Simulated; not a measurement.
**What do other settings change for random rock-salt alloy of CaS and PbS (64 atoms)?**

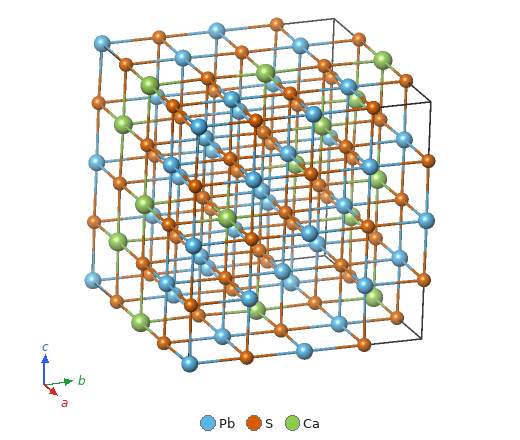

The cell (lead blue, sulfur orange, calcium green). Some periodic images of atoms are drawn too.

The cell holds 64 atoms: 24 Pb, 32 S and 8 Ca. Its edges and angles: a = 11.749 Å, b = 11.749 Å, c = 11.749 Å, α = 90.0°, β = 90.0°, γ = 90.0°. It derives from CaS (rock-salt) and PbS, repeated 2×2×2. Rock-salt CaS, 2 x 2 x 2 conventional cells, 24 of 32 Ca sites given to Pb at random (x = 0.750), lattice by Vegard's rule (a = 5.875 Å); not relaxed, displaced by a Gaussian of 0.02 Å.

Geometry: as in the input.

Reference run: Kohn-Sham DFT, PBE, PAW (set soft_2), plane waves, cutoff 420 eV, Γ point, gaussian smearing of 0.05 eV.

| Quantity | Value |
| --- | --- |
| r.m.s. force component | 0.2067 eV/Å |
| pressure | 3.896 GPa |
| gap (highest filled to lowest empty level) | 0.7693 eV |
| SCF cycles | 9 |
| time | 48 s on 4 threads of Arm Neoverse V2, shared host |

**Question.** The same geometry is run again with each of these changes. How far do the results move, and how long does each run take?
- norm-conserving potentials (925 eV)
- functional PBEsol
- support functions low
- accuracy high
- k-mesh 2×2×2
- functional LDA

Differences are against the plane-wave reference (Kohn-Sham DFT, PBE, PAW (set soft_2), plane waves), whose r.m.s. force component is 0.207 eV/Å. Energies are set beside the reference only for runs with its functional, potentials and electron count. Times are for 4 threads of Arm Neoverse V2, shared host. The reference's time includes grids, which some other runs skip.

| run | Δ force, r.m.s. (meV/Å) | share of r.m.s. force (%) | Δ energy (meV/atom) | Δ pressure (GPa) | Δ gap (eV) | cycles | time | host memory (GiB) |
| --- | --- | --- | --- | --- | --- | --- | --- | --- |
| reference | - | - | - | - | - | 9 | 48 s | 1.9 |
| norm-conserving potentials (925 eV) | 1.16 | 0.561 | - | 5.0e-4 | 0.0048 | 15 | 4.4 min | 4.8 |
| functional PBEsol | 30.8 | 14.9 | - | -2.91 | -0.101 | 9 | 44 s | 1.9 |
| support functions low | 0.703 | 0.34 | -0.490 | 0.0042 | -3.0e-4 | 11 | 3.1 min | 2.6 |
| accuracy high | 0.022 | 0.0107 | 0 | 0 | 0 | 12 | 43 s | 2.1 |
| k-mesh 2×2×2 | 74.4 | 36.0 | -141 | -1.37 | 0.039 | 7 | 5 min | 6.5 |
| functional LDA | 35.5 | 17.2 | - | -4.78 | -0.119 | 9 | 29 s | 1.8 |

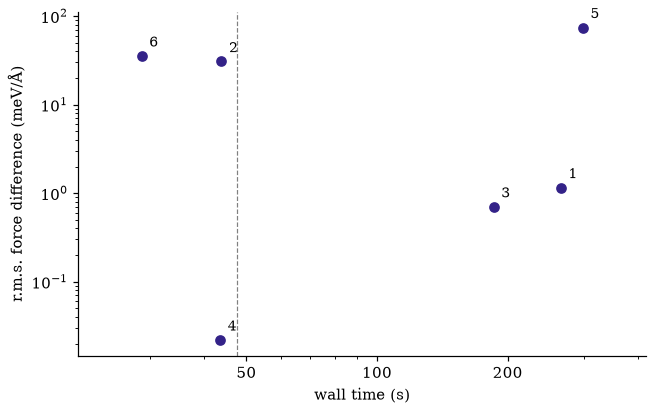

Force difference from the reference against wall time; the dashed line marks the reference's time. Points: 1 norm-conserving potentials (925 eV); 2 functional PBEsol; 3 support functions low; 4 accuracy high; 5 k-mesh 2×2×2; 6 functional LDA.

Among the changes of functional, dispersion, potentials or spin set against this reference, functional LDA moves the forces most, by 36 meV/Å r.m.s. (17 %). Among numerical settings the force difference runs from 0.022 meV/Å (accuracy high) to 74 meV/Å (k-mesh 2×2×2). The tighter setting k-mesh 2×2×2 moves forces by 36 %, so the reference isn't converged in that respect. At 64 atoms the run with support functions low takes roughly 3.9 times the time of plane waves (whose run also made extra analyses, so the like-for-like ratio is larger), in 11 SCF cycles against 9. Differences between support functions and plane waves include what basis error the plane-wave run still has. 

[Hosts, paths, dates, database ids (printed as entryN), source tags and the programs' standing remarks are cut or masked in the printed files.]
